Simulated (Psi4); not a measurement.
Molecular dynamics of CH₄ClGeO (part 1 of 2)

System: CH₄ClGeO, multiplicity 2.
Method: wB97X-D/3-21G, UKS (Psi4 1.11).

The geometry comes from this level: PBE0-D4/def2-TZVP.

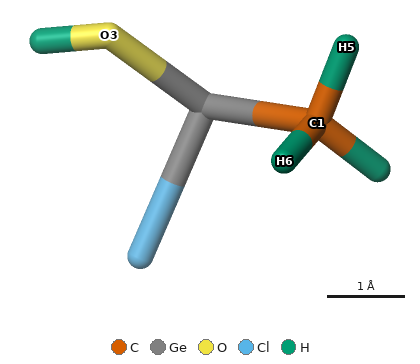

**Figure 1.** The input geometry (stick view, seen at a tilt; atoms are numbered from 1 in the order of the input). Sticks mark near contacts. Bond lengths as drawn: Cl–Ge 2.18 Å, C–Ge 1.96 Å, C–H 1.09 Å, Ge–O 1.78 Å and H–O 0.96 Å.

## The input (ch4clgeo_ase.py)
```python
import numpy as np
from ase.calculators.psi4 import Psi4
from ase import Atoms
from ase import units
from ase.md.velocitydistribution import MaxwellBoltzmannDistribution, Stationary
from ase.md.verlet import VelocityVerlet

atoms = Atoms(['C', 'Ge', 'O', 'Cl', 'H', 'H', 'H', 'H'], positions=[
    [0.070000, 1.235100, -0.045900],
    [-0.661500, -0.553500, 0.272700],
    [0.714600, -1.504600, 0.880000],
    [-1.247100, -1.432100, -1.639400],
    [0.419500, 1.652400, 0.898100],
    [0.906900, 1.122600, -0.737600],
    [-0.694800, 1.876200, -0.480900],
    [0.584600, -2.453200, 0.797100],
])
calc = Psi4(atoms=atoms, method='wb97x-d', basis='3-21G', memory='1600MB', num_threads=1, charge=0, multiplicity=2, label='psi4-calc', reference='uks')
calc.psi4.set_options({'df_basis_scf': 'def2-universal-jkfit'})
atoms.calc = calc

MaxwellBoltzmannDistribution(atoms, temperature_K=1000.0, rng=np.random.default_rng(460))
Stationary(atoms)
dyn = VelocityVerlet(atoms, 0.5 * units.fs)
def show():
    ep, ek = atoms.get_potential_energy(), atoms.get_kinetic_energy()
    print(f'step {dyn.nsteps:3d}  Epot {ep:14.6f}  Ekin {ek:9.6f}  Etot {ep + ek:14.6f} eV  T {atoms.get_temperature():7.1f} K')
dyn.attach(show)
dyn.run(15)
```

Run as:
```bash
python ch4clgeo_ase.py
```

## What the program printed
```
gradient() will perform analytic gradient computation.

   => Loading Basis Set <=

    Name: 3-21G
    Role: ORBITAL
    Keyword: BASIS

   => WB97X-D: Empirical Dispersion <=

    Chai and Head-Gordon Dispersion Correction

        s6 =       1.000000

         ---------------------------------------------------------
                                   SCF
                              UKS Reference
                        1 Threads,   1525 MiB Core
         ---------------------------------------------------------

  ==> Geometry <==

    Molecular point group: c1
    Full point group: C1

    Geometry (in Angstrom), charge = 0, multiplicity = 2:

       Center              X                  Y                   Z               Mass
    ------------   -----------------  -----------------  -----------------  -----------------
         C            0.659267600338     1.998891441185     0.116569778038    12.000000000000
         GE          -0.081118162789     0.123932986826     0.448717711551    73.921177761000
         O            1.278850218189    -0.796607560738     1.101533736299    15.994914619570
         CL          -0.732823636292    -0.735020715082    -1.534130612183    34.968852682000
         H            0.776478564444     2.047204748719     1.183247644946     1.007825032230
         H            1.363671787860     2.237767989957    -0.666377634961     1.007825032230
         H           -0.072738906509     2.807207751581    -0.091693000064     1.007825032230
         H            1.163348409547    -1.836772845087     1.022763065458     1.007825032230

  Running in c1 symmetry.

  Rotational constants: A =      0.17129  B =      0.08774  C =      0.06604 [cm^-1]
  Rotational constants: A =   5135.26195  B =   2630.25614  C =   1979.87706 [MHz]
  Nuclear repulsion =  354.561799356553252

  Charge       = 0
  Multiplicity = 2
  Electrons    = 67
  Nalpha       = 34
  Nbeta        = 33

  ==> Algorithm <==

  SCF Algorithm Type is DF.
  DIIS enabled.
  MOM disabled.
  Fractional occupation disabled.
  Guess Type is SAD.
  Energy threshold   = 1.00e-08
  Density threshold  = 1.00e-08
  Integral threshold = 1.00e-12

  ==> Primary Basis <==

  Basis Set: 3-21G
    Blend: 3-21G
    Number of shells: 35
    Number of basis functions: 62
    Number of Cartesian functions: 62
    Spherical Harmonics?: false
    Max angular momentum: 2

  ==> DFT Potential <==

   => LibXC <=

    Version 7.1.2

   => Composite Functional: WB97X-D <=

    wB97X-D Hyb-GGA Exchange-Correlation Functional

    Deriv               =              1
    GGA                 =           TRUE
    Meta                =          FALSE

    Exchange Hybrid     =           TRUE
    MP2 Hybrid          =          FALSE

   => Exchange-Correlation Functionals <=

    1.0000   wB97X-D range-separated functional

   => Exact (HF) Exchange <=

    0.7780            HF,LR [omega = 0.2000]
    0.2220               HF

   => LibXC Density Thresholds  <==

    XC_HYB_GGA_XC_WB97X_D:  1.00E-14

   => Molecular Quadrature <=

    Radial Scheme          =       TREUTLER
    Pruning Scheme         =           NONE
    Nuclear Scheme         =       TREUTLER

    Blocking Scheme        =         OCTREE
    BS radius alpha        =              1
    Pruning alpha          =              1
    Radial Points          =             75
    Spherical Points       =            302
    Total Points           =         172104
    Total Blocks           =           1360
    Max Points             =            256
    Max Functions          =             59
    Weights Tolerance      =       1.00E-15

   => Loading Basis Set <=

    Name: DEF2-UNIVERSAL-JKFIT
    Role: JKFIT
    Keyword: DF_BASIS_SCF

  ==> Integral Setup <==

  DFHelper Memory: AOs need 0.071 GiB; user supplied 0.916 GiB.
  SCF_SUBTYPE=INCORE selected. In-core MEM_DF algorithm will be used.
  Using in-core AOs.

  ==> MemDFJK: Density-Fitted J/K Matrices <==

    J tasked:                   Yes
    K tasked:                   Yes
    wK tasked:                  Yes
    Omega:                2.000E-01
    Memory [MiB]:               937
    Algorithm:                 Core
    Schwarz Cutoff:           1E-12
    Mask sparsity (%):       5.3070
    Fitting Condition:        1E-10

   => Auxiliary Basis Set <=

  Basis Set: DEF2-UNIVERSAL-JKFIT
    Blend: DEF2-UNIVERSAL-JKFIT
    Number of shells: 172
    Number of basis functions: 788
    Number of Cartesian functions: 788
    Spherical Harmonics?: false
    Max angular momentum: 5

  Cached 100.0% of DFT collocation blocks in 0.202 [GiB].

  Minimum eigenvalue in the overlap matrix is 1.2599019780E-02.
  Reciprocal condition number of the overlap matrix is 2.9600349481E-03.
    Using symmetric orthogonalization.

  ==> Pre-Iterations <==

  SCF Guess: Superposition of Atomic Densities via on-the-fly atomic UHF (no occupation information).

   -------------------------
    Irrep   Nso     Nmo
   -------------------------
     A         62      62
   -------------------------
    Total      62      62
   -------------------------

  ==> Iterations <==

                           Total Energy        Delta E     RMS |[F,P]|

   @DF-UKS iter SAD: -2635.88970011529454   -2.63589e+03   0.00000e+00
   @DF-UKS iter   1: -2639.71397346278536   -3.82427e+00   1.55750e-02 ADIIS/DIIS
   @DF-UKS iter   2: -2640.05653255650941   -3.42559e-01   4.49323e-03 ADIIS/DIIS
   @DF-UKS iter   3: -2640.09942843218187   -4.28959e-02   1.30833e-03 ADIIS/DIIS
   @DF-UKS iter   4: -2640.10323062992711   -3.80220e-03   2.97084e-04 ADIIS/DIIS
   @DF-UKS iter   5: -2640.10350224840886   -2.71618e-04   1.06889e-04 ADIIS/DIIS
   @DF-UKS iter   6: -2640.10354175099610   -3.95026e-05   5.19901e-05 DIIS
   @DF-UKS iter   7: -2640.10355901847606   -1.72675e-05   2.14366e-05 DIIS
   @DF-UKS iter   8: -2640.10356213837667   -3.11990e-06   8.77913e-06 DIIS
   @DF-UKS iter   9: -2640.10356293731957   -7.98943e-07   1.97504e-06 DIIS
   @DF-UKS iter  10: -2640.10356299779005   -6.04705e-08   5.39560e-07 DIIS
   @DF-UKS iter  11: -2640.10356300223793   -4.44788e-09   1.63463e-07 DIIS
   @DF-UKS iter  12: -2640.10356300269177   -4.53838e-10   4.95827e-08 DIIS
   @DF-UKS iter  13: -2640.10356300273406   -4.22915e-11   1.37887e-08 DIIS
   @DF-UKS iter  14: -2640.10356300273907   -5.00222e-12   3.85049e-09 DIIS
  Energy and wave function converged.

  ==> Post-Iterations <==

   Electrons on quadrature grid:
      Nalpha   =   34.0000072911 ; deviation = 7.291e-06
      Nbeta    =   33.0000060419 ; deviation = 6.042e-06
      Ntotal   =   67.0000133329 ; deviation = 1.333e-05

   @Spin Contamination Metric:   3.695967804E-03
   @S^2 Expected:                7.500000000E-01
   @S^2 Observed:                7.536959678E-01
   @S   Expected:                5.000000000E-01
   @S   Observed:                5.000000000E-01

    Orbital Energies [Eh]
    ---------------------

    Alpha Occupied:

       1A   -396.475257     2A   -100.965164     3A    -49.770930
       4A    -44.165927     5A    -44.165691     6A    -44.164977
       7A    -19.194304     8A    -10.254121     9A     -9.486967
      10A     -7.242915    11A     -7.235569    12A     -7.235028
      13A     -6.321198    14A     -4.463607    15A     -4.460495
      16A     -4.458277    17A     -1.255026    18A     -1.243788
      19A     -1.240847    20A     -1.238277    21A     -1.236572
      22A     -1.095402    23A     -0.896763    24A     -0.820242
      25A     -0.640415    26A     -0.554028    27A     -0.534919
      28A     -0.479952    29A     -0.456800    30A     -0.434149
      31A     -0.413445    32A     -0.389504    33A     -0.381025
      34A     -0.297505

    Alpha Virtual:

      35A      0.076329    36A      0.097840    37A      0.130147
      38A      0.202381    39A      0.219546    40A      0.235641
      41A      0.267774    42A      0.359198    43A      0.368653
      44A      0.418527    45A      0.442935    46A      0.662844
      47A      0.703942    48A      0.709044    49A      0.807342
      50A      0.865065    51A      0.887897    52A      0.931866
      53A      1.031158    54A      1.098463    55A      1.149885
      56A      1.186519    57A      1.545756    58A      1.627907
      59A      1.713707    60A      1.805544    61A      2.811860
      62A      8.355181

    Beta Occupied:

       1A   -396.474216     2A   -100.964288     3A    -49.769906
       4A    -44.165271     5A    -44.164410     6A    -44.163690
       7A    -19.190026     8A    -10.251486     9A     -9.485958
      10A     -7.240593    11A     -7.234406    12A     -7.234054
      13A     -6.319074    14A     -4.462368    15A     -4.458041
      16A     -4.456216    17A     -1.253028    18A     -1.242445
      19A     -1.238604    20A     -1.236528    21A     -1.234692
      22A     -1.083654    23A     -0.890743    24A     -0.812187
      25A     -0.629285    26A     -0.549099    27A     -0.522035
      28A     -0.474681    29A     -0.437006    30A     -0.417881
      31A     -0.397809    32A     -0.383720    33A     -0.372865

    Beta Virtual:

      34A     -0.070269    35A      0.085772    36A      0.107989
      37A      0.144326    38A      0.206244    39A      0.222853
      40A      0.238232    41A      0.270373    42A      0.367671
      43A      0.371641    44A      0.418913    45A      0.446834
      46A      0.664802    47A      0.706316    48A      0.711368
      49A      0.812466    50A      0.870137    51A      0.890383
      52A      0.937399    53A      1.031404    54A      1.101508
      55A      1.152833    56A      1.188781    57A      1.559931
      58A      1.635363    59A      1.721078    60A      1.810813
      61A      2.821583    62A      8.365066

    Final Occupation by Irrep:
              A
    DOCC [    33 ]
    SOCC [     1 ]
    NA   [    34 ]
    NB   [    33 ]

  @DF-UKS Final Energy: -2640.10356300273907

   => Energetics <=

    Nuclear Repulsion Energy =            354.5617993565532515
    One-Electron Energy =               -4380.3976601401427615
    Two-Electron Energy =                1476.1166567997670427
    DFT Exchange-Correlation Energy =     -90.3821274753429122
    Empirical Dispersion Energy =          -0.0022315435742006
    VV10 Nonlocal Energy =                  0.0000000000000000
    Total Energy =                      -2640.1035630027390653

  UHF NO Occupations:
  HONO-2 :   32  A 1.9993604
  HONO-1 :   33  A 1.9991569
  HONO-0 :   34  A 1.0000000
  LUNO+0 :   35  A 0.0008431
  LUNO+1 :   36  A 0.0006396
  LUNO+2 :   37  A 0.0002776
  LUNO+3 :   38  A 0.0000266

Computation Completed

Properties will be evaluated at   0.000000,   0.000000,   0.000000 [a0]

Properties computed using the SCF density matrix

 Multipole Moments:

 ------------------------------------------------------------------------------------
     Multipole            Electronic (a.u.)      Nuclear  (a.u.)        Total (a.u.)
 ------------------------------------------------------------------------------------

 L = 1.  Multiply by 2.5417464519 to convert [e a0] to [Debye]
 Dipole X            :         -4.2531220            4.4661488            0.2130268
 Dipole Y            :         -4.1527005            4.4340519            0.2813515
 Dipole Z            :          2.4391006           -1.4392627            0.9998380
 Magnitude           :                                                    1.0602901

 ------------------------------------------------------------------------------------

	total time  =         29 seconds =       0.48 minutes

         ------------------------------------------------------------
                                   SCF GRAD
         ------------------------------------------------------------

  ==> Geometry <==

    Molecular point group: c1
    Full point group: C1

    Geometry (in Angstrom), charge = 0, multiplicity = 2:
```

Run time: the Psi4 run behind this (8 atoms in its input) took 10 min of wall time on one thread of Intel Xeon at 2.5 GHz (Skylake/Cascade Lake). The host was shared with other jobs, which can slow a run.
